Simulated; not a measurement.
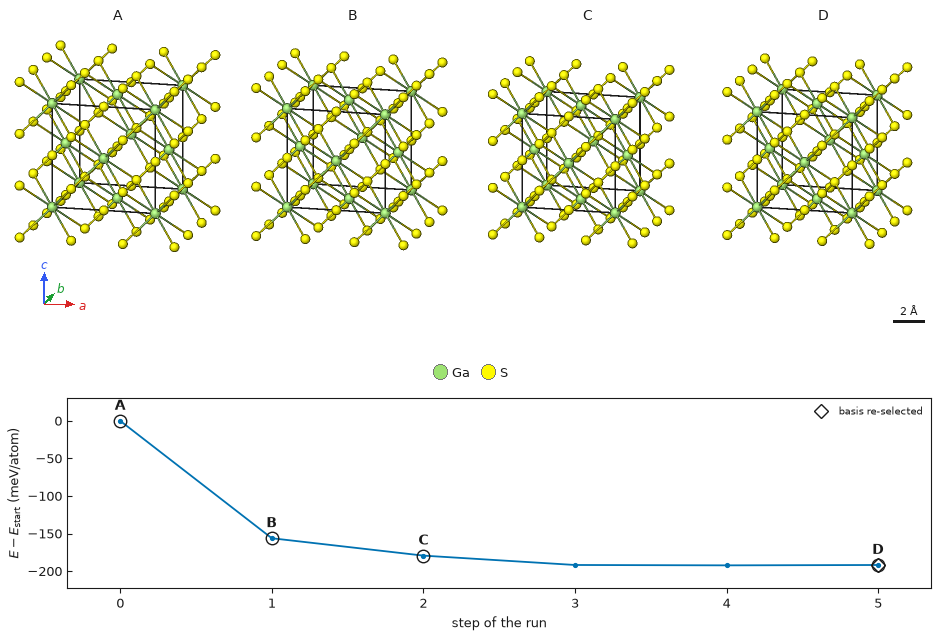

Frames of a relaxation of crystalline GaS3 (a generated structure, set up in Fm-3m) (coarse preliminary run), marked on the history of the run. Style: ball-and-stick. Shown: the conventional cell (4 times the calculation's cell), slightly off an axis. Lengths and directions refer to the drawn axes.

Computed with DFT PBE, scalar-relativistic, plane waves, PAW. Settings: plane-wave cutoff 420 eV; k-point mesh 4 × 4 × 4; occupations gaussian; smearing width 0.1 eV; no spin polarisation; cell and atoms relaxed; force threshold 0.04 eV/Å; at most 70 steps.

Q: What happens along the run?

A: No atom moves by more than 0.005 Å relative to the cell. The drawn cell changes as follows: a = b = c 6.986 → 6.425 Å (−8.0 %); the volume changes by −22.2 %. Near-neighbour distances that change, for instance: Ga–S 3.025 → 2.782 Å. The space group stays Fm-3m (No. 225). After 4 accepted moves (5 points after the start) the energy has fallen by 192 meV per atom. All forces vanish by symmetry, so only the cell relaxes. The pressure goes from −10.06 to −0.01 GPa. The SCF was repeated once at an unchanged geometry on a basis and grid sized afresh for the cell, which shifted the energy by 0.5 meV per atom at most. Energy changes below include the shifts from bases selected anew. From step 0 to 1: volume −13.9 %, energy −156 meV per atom. From step 1 to 2: volume −14.6 %, energy −23.1 meV per atom. From step 2 to 5: volume +5.9 %, energy −12.5 meV per atom.

```json
{"step": "0", "E − E(0), meV/atom": "0.00", "pressure, GPa": "-10.06", "volume, Å³/atom": "21.306", "note": ""}
{"step": "1", "E − E(0), meV/atom": "-156.14", "pressure, GPa": "-5.91", "volume, Å³/atom": "18.339", "note": ""}
{"step": "2", "E − E(0), meV/atom": "-179.25", "pressure, GPa": "4.82", "volume, Å³/atom": "15.662", "note": ""}
{"step": "3", "E − E(0), meV/atom": "-191.71", "pressure, GPa": "-0.81", "volume, Å³/atom": "16.761", "note": ""}
{"step": "4", "E − E(0), meV/atom": "-192.20", "pressure, GPa": "-0.01", "volume, Å³/atom": "16.579", "note": ""}
{"step": "5", "E − E(0), meV/atom": "-191.73", "pressure, GPa": "-0.01", "volume, Å³/atom": "16.579", "note": "same geometry, new basis"}
```

Time and hardware: the PBE cell relaxation behind this (4 atoms in its input) took 3.6 s (wall time) on one thread of Intel Xeon 6975P-C (Granite Rapids), with a peak memory of 0.36 GiB. Launch command: `dft run input.yaml --threads 1 --pin off --max-ram 2560MiB --backend cpu --events-out ev --progress --plain --runs-dir out`. The host was shared, so the time is rough. The program was a development build.
